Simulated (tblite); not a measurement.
C₃H₃F₂N (charge +1): single-point calculation

C₃H₃F₂N, charge +1, multiplicity 2, computed with IPEA1-xTB, U-SCC (tblite 0.8.0).

The geometry is that of the parent species in another charge or spin state. The geometry: force field.

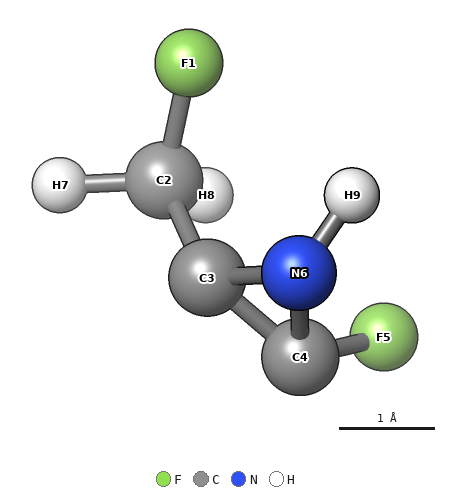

**Figure 1.** The input geometry (ball-and-stick view, seen at a tilt; atoms are numbered from 1 in the order of the input). Bond lengths as drawn: C–C 1.31 to 1.48 Å, C–F 1.36 to 1.39 Å, C–H 1.10 to 1.12 Å, C–N 1.36 to 1.40 Å and H–N 1.00 Å.

## Results in brief

| quantity | value |
| --- | --- |
| outcome | converged |
| total energy | −22.810889 hartree |
| basis functions | 36 |
| largest force | 8.152 eV/Å |
| hardware | 1 thread of Intel Xeon @ 2.50GHz (Skylake/Cascade Lake), 96 GiB of memory available, shared host |
| peak memory | 0.066 GiB |

## Remarks

Settings chosen away from the usual ones: guess; spinpol.

## Input (calc.py)
```python
"""IPEA1-xTB single point"""
import json
import numpy as np
from tblite.interface import Calculator

symbols = ["F", "C", "C", "C", "F", "N", "H", "H", "H"]
numbers = np.array([9, 6, 6, 6, 9, 7, 1, 1, 1])
positions = np.array([
    [-0.434000, -1.798700, -0.084200],
    [0.515900, -0.882800, -0.396100],
    [0.478900, 0.265400, 0.533300],
    [0.111100, 1.495100, 0.291500],
    [-0.538700, 1.746100, -0.906100],
    [-0.541900, 0.753700, 1.280600],
    [1.495100, -1.417200, -0.321700],
    [0.421800, -0.546200, -1.440600],
    [-1.419700, 0.338400, 1.026300],
]) / 0.52917721

calculator = Calculator("IPEA1-xTB", numbers, positions, charge=1, uhf=1)
calculator.set("guess", 2)  # eeqbc
calculator.add("spin-polarization", 1.0)
result = calculator.singlepoint()

print(f"E(total): {result.get('energy') * 27.211386:.8f} eV")
eps = np.atleast_2d(result.get("orbital-energies")) * 27.211386
occ = np.atleast_2d(result.get("orbital-occupations"))
filled = occ.sum(axis=0) if eps.shape[0] == 1 else occ[0]
homo = np.nonzero(filled > 0.5)[0].max()
print("  MO   occupation   energy/eV")
for i in range(max(0, homo - 4), min(eps.shape[1], homo + 5)):
    print(f"{i + 1:4d} {filled[i]:10.4f} {eps[0, i]:12.4f}")
mu = result.get("dipole") * 2.541746
print(f"Dipole moment: {np.linalg.norm(mu):.4f} D, components " + " ".join(f"{c:.4f}" for c in mu))
q = result.get("charges")
print("Charges:", " ".join(f"{s}{i + 1}={c:+.4f}" for i, (s, c) in enumerate(zip(symbols, q))))
out = {k: np.asarray(result.get(k)).tolist() for k in ("energy", "gradient", "charges", "dipole", "orbital-energies", "orbital-occupations")}
out.update(symbols=symbols, positions=(positions * 0.529177210903).tolist())
json.dump(out, open("results.json", "w"))
```

Launch command:
```bash
python calc.py
```

## Output
```
------------------------------------------------------------
  cycle        total energy    energy error   density error
------------------------------------------------------------
      1     -22.72083420099  -2.2958564E+01   3.2993350E-01
      2     -22.69936434775   2.1469853E-02   2.1551331E-01
      3     -22.58655023205   1.1281412E-01   1.6951678E-01
      4     -22.79993179979  -2.1338157E-01   3.0350176E-02
      5     -22.80875670267  -8.8249029E-03   1.4837274E-02
      6     -22.81072797338  -1.9712707E-03   4.9856670E-03
      7     -22.81083683576  -1.0886238E-04   3.0663715E-03
      8     -22.81087001454  -3.3178776E-05   1.6950092E-03
      9     -22.81088840950  -1.8394960E-05   4.7550806E-04
     10     -22.81088682222   1.5872769E-06   5.6513207E-04
     11     -22.81088934861  -2.5263931E-06   1.2916105E-04
     12     -22.81088940168  -5.3070835E-08   8.0855116E-05
     13     -22.81088945461  -5.2928513E-08   2.0057631E-05
     14     -22.81088945757  -2.9545788E-09   4.5311815E-06
------------------------------------------------------------

 total:                                   0.015 sec
E(total): -620.71591803 eV
  MO   occupation   energy/eV
  13     1.0000     -20.7551
  14     1.0000     -20.3787
  15     1.0000     -19.5103
  16     1.0000     -19.0132
  17     1.0000     -17.2255
  18     0.0000     -15.7888
  19     0.0000     -11.9682
  20     0.0000     -10.2682
  21     0.0000      -6.0592
Dipole moment: 2.0714 D, components 1.7279 0.9303 0.6629
Charges: F1=-0.1092 C2=+0.1320 C3=+0.2150 C4=+0.2481 F5=-0.0421 N6=-0.0642 H7=+0.1665 H8=+0.1725 H9=+0.2815
```

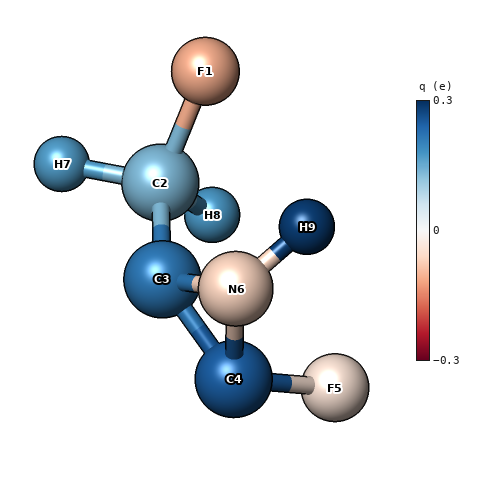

**Figure 2.** Mulliken charges, as the colour of each atom (ball-and-stick view, seen at a tilt; atoms are numbered from 1 in the order of the input). By element: F −0.11 to −0.04, C +0.13 to +0.25, N −0.06 and H +0.17 to +0.28 e.

The tblite run behind this (9 atoms in its input) took 0.16 s (wall time) on one thread of Intel Xeon Platinum 8259CL (Skylake/Cascade Lake). The machine was shared with other jobs.
